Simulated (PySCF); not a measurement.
**What a change does: NMR shielding calculation on CH₄BClO**

System: CH₄BClO.
Method of run 1: GIAO PBE0/6-31G* NMR shielding, non-relativistic, gas phase (PySCF 2.14.0).

The geometry comes from this level: PBE0-D3(BJ)/def2-SVP. Text and figures count atoms from 1; the logs count them from 0 in places.

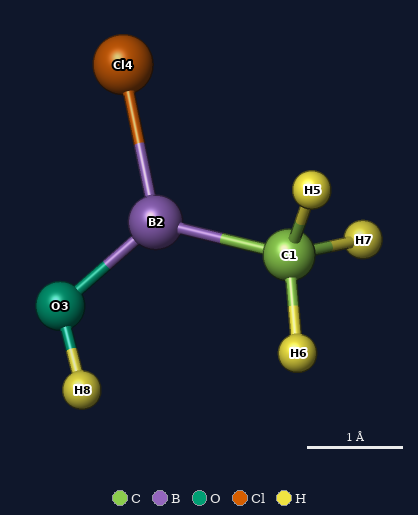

**Figure 1.** The structure as given in the input (ball-and-stick view, seen at a tilt; atoms are numbered from 1 in the order of the input). Bond lengths as drawn: B–C 1.57 Å, B–Cl 1.77 Å, B–O 1.35 Å, C–H 1.10 Å and H–O 0.96 Å.

Input file, run 1:
```
{"job": {"kind": "nmr", "xc": "PBE0", "basis": "6-31G*", "pop": true}, "charge": 0, "multiplicity": 1}
C     -0.509039     0.383256     0.821417
B      0.949240     0.962109     0.832593
O      2.065200     0.257046     0.565215
Cl     1.207372     2.669932     1.237504
H     -1.162702     0.998086     0.183205
H     -0.573734    -0.662644     0.483608
H     -0.933729     0.441986     1.837272
H      1.877586    -0.661071     0.344244
```

The first line tells a small driver script what to run in PySCF; the rest is the geometry in Å.

Launched with:
```bash
OMP_NUM_THREADS=1 python <driver script> task.json out
```

Hardware: 1 CPU thread, shared host.

Output (run 1):
```
coarse grid: 7368 points
cycle   1  E = -600.4986559639  dE =  3.596e-01  |g| = 6.475e-01  |ddm| = 2.512e+00
cycle   2  E = -600.4248991525  dE =  7.376e-02  |g| = 9.105e-01  |ddm| = 1.157e+00
cycle   3  E = -600.5829895557  dE = -1.581e-01  |g| = 1.105e-01  |ddm| = 7.114e-01
cycle   4  E = -600.5858801207  dE = -2.891e-03  |g| = 1.939e-02  |ddm| = 1.138e-01
cycle   5  E = -600.5859663912  dE = -8.627e-05  |g| = 5.616e-03  |ddm| = 1.941e-02
cycle   6  E = -600.5859747323  dE = -8.341e-06  |g| = 9.017e-04  |ddm| = 6.970e-03
final grid: 66864 points
cycle   7  E = -600.5505205636  dE = -1.317e-05  |g| = 6.630e-03  |ddm| = 1.567e-02
cycle   8  E = -600.5505136130  dE =  6.951e-06  |g| = 8.871e-03  |ddm| = 1.208e-02
cycle   9  E = -600.5505312795  dE = -1.767e-05  |g| = 9.384e-04  |ddm| = 6.847e-03
cycle  10  E = -600.5505314549  dE = -1.754e-07  |g| = 8.938e-05  |ddm| = 6.934e-04
cycle  11  E = -600.5505314566  dE = -1.729e-09  |g| = 3.633e-05  |ddm| = 1.612e-04
cycle  12  E = -600.5505314570  dE = -3.836e-10  |g| = 8.617e-06  |ddm| = 6.335e-05
converged SCF energy = -600.5505314570

GIAO shielding tensors (ppm)
atom      isotropic    diamagn.    paramagn.     s11        s22        s33       span
  0 C      186.713     252.396     -65.683    177.535    179.127    203.476     25.941
  1 B       71.913     195.854    -123.941     44.472     72.636     98.632     54.160
  2 O      164.538     388.441    -223.903     20.628    200.992    271.995    251.366
  3 Cl     841.072    1146.613    -305.541    614.582    931.184    977.451    362.868
  4 H       31.145      30.170       0.975     27.198     30.162     36.076      8.878
  5 H       32.056      31.655       0.401     28.104     30.134     37.929      9.826
  6 H       31.187      29.372       1.815     27.533     29.882     36.144      8.611
  7 H       27.038      29.260      -2.222     22.745     24.790     33.579     10.834
```

The input of run 2 differs as follows (lines with − go, lines with + come):
```diff
-"basis": "6-31G*"
+"basis": "cc-pVTZ"
```

What does this change do to the results?

The total energy of run 2 is 64.8 kcal/mol lower, which measures the change of settings and not a stability. The HOMO goes from −8.53 to −8.67 eV. The LUMO goes from 0.44 to 0.22 eV. The dipole moment goes from 3.25 to 2.93 D. Of all shieldings, the largest change is that of Cl4, by −26.7 ppm. The number of SCF iterations is the same. The basis functions go from 68 to 180.

Output (run 2):
```
coarse grid: 7368 points
cycle   1  E = -600.5652209945  dE =  3.518e-01  |g| = 6.698e-01  |ddm| = 5.470e+00
cycle   2  E = -600.4773018231  dE =  8.792e-02  |g| = 9.844e-01  |ddm| = 2.045e+00
cycle   3  E = -600.6485612692  dE = -1.713e-01  |g| = 1.144e-01  |ddm| = 1.206e+00
cycle   4  E = -600.6513945005  dE = -2.833e-03  |g| = 2.423e-02  |ddm| = 1.974e-01
cycle   5  E = -600.6515133774  dE = -1.189e-04  |g| = 6.024e-03  |ddm| = 4.361e-02
cycle   6  E = -600.6515218055  dE = -8.428e-06  |g| = 1.404e-03  |ddm| = 1.116e-02
final grid: 66864 points
cycle   7  E = -600.6538396010  dE = -5.216e-05  |g| = 8.002e-03  |ddm| = 7.277e-02
cycle   8  E = -600.6538280555  dE =  1.155e-05  |g| = 1.114e-02  |ddm| = 2.678e-02
cycle   9  E = -600.6538531154  dE = -2.506e-05  |g| = 1.169e-03  |ddm| = 1.472e-02
cycle  10  E = -600.6538533567  dE = -2.412e-07  |g| = 1.823e-04  |ddm| = 1.737e-03
cycle  11  E = -600.6538533633  dE = -6.639e-09  |g| = 5.923e-05  |ddm| = 3.352e-04
cycle  12  E = -600.6538533641  dE = -8.559e-10  |g| = 1.342e-05  |ddm| = 9.160e-05
converged SCF energy = -600.6538533641

GIAO shielding tensors (ppm)
atom      isotropic    diamagn.    paramagn.     s11        s22        s33       span
  0 C      179.844     248.344     -68.501    169.351    170.953    199.227     29.876
  1 B       59.367     194.222    -134.855     29.340     60.964     87.796     58.456
  2 O      152.300     382.085    -229.785      1.684    197.446    257.769    256.085
  3 Cl     814.399    1146.454    -332.055    577.223    898.214    967.761    390.538
  4 H       30.368      30.288       0.079     26.368     29.372     35.363      8.995
  5 H       31.150      31.600      -0.450     27.133     29.035     37.283     10.150
  6 H       30.410      29.516       0.895     26.685     29.071     35.476      8.791
  7 H       26.308      31.888      -5.579     21.334     23.917     33.673     12.338
```

The two runs side by side:

| quantity | run 1 | run 2 |
| --- | --- | --- |
| outcome | converged | converged |
| total energy (hartree) | −600.550531 | −600.653853 |
| HOMO (eV) | −8.53 | −8.67 |
| LUMO (eV) | 0.44 | 0.22 |
| dipole moment (D) | 3.25 | 2.93 |
| shielding of C1 (ppm) | 186.7 | 179.8 |
| shielding of B2 (ppm) | 71.9 | 59.4 |
| shielding of O3 (ppm) | 164.5 | 152.3 |
| shielding of Cl4 (ppm) | 841.1 | 814.4 |
| shielding of H5 (ppm) | 31.1 | 30.4 |
| shielding of H6 (ppm) | 32.1 | 31.2 |
| shielding of H7 (ppm) | 31.2 | 30.4 |
| SCF iterations | 12 | 12 |
| basis functions | 68 | 180 |
| wall time (shared host) | 3.8 s | 11 s |

Hardware used for the timed runs behind this: one thread of Arm Neoverse V1. The machines were shared with other jobs.
